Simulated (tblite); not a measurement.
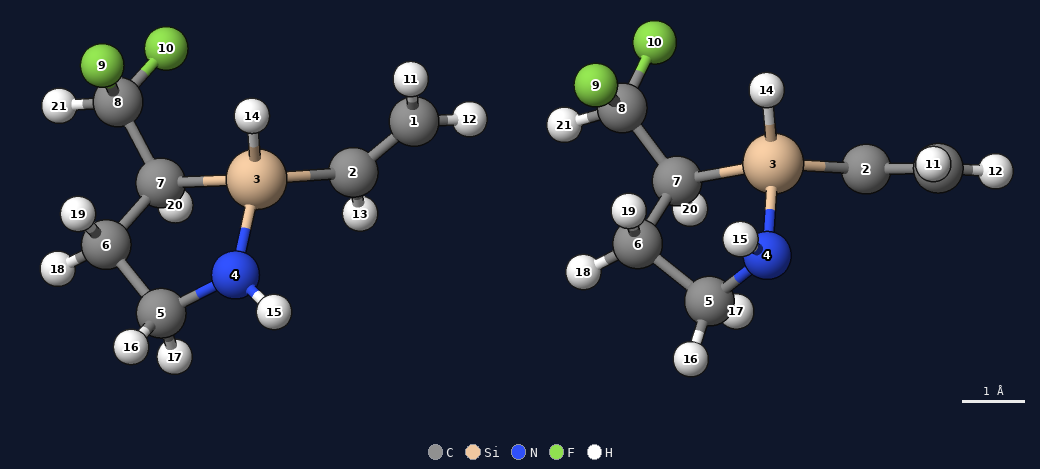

Two geometries of C6H11F2NSi, drawn at one scale. One is the start of a relaxation, the other its converged end. Style: ball-and-stick. Shown at a tilt.

Theory: GFN2-xTB geometry optimisation, gas phase in tblite. 

Q: Which of the two is the end point?

A: The left one is the relaxed one. After 208 geometry steps the energy has fallen by 26.9 kcal/mol. H15 moves most after the best rigid fit: 1.59 Å. By element the largest moves are H 1.59 Å, C 0.80 Å, F 0.55 Å, N 0.40 Å, Si 0.33 Å. Near-neighbour distances that change, for instance: Si3–N4 1.783 → 1.717 Å, C2–Si3 1.817 → 1.881 Å, N4–H15 1.065 → 1.004 Å, C1–C2 1.366 → 1.323 Å. Among the angles between lasting bonds that change: Si3–N4–H15 106.4° → 126.9°, Si3–N4–C5 100.0° → 116.2°, C8–C7–H20 115.7° → 106.7°. Among other motions, torsion angles change about C2–Si3 by about 55°, C5–C6 by about 35°.

Cost: the GFN2-xTB geometry optimisation behind this (21 atoms in its input) needed 2 s of wall time on one thread of Arm Neoverse V1, with a peak memory of 0.18 GiB. The host was shared with other jobs.
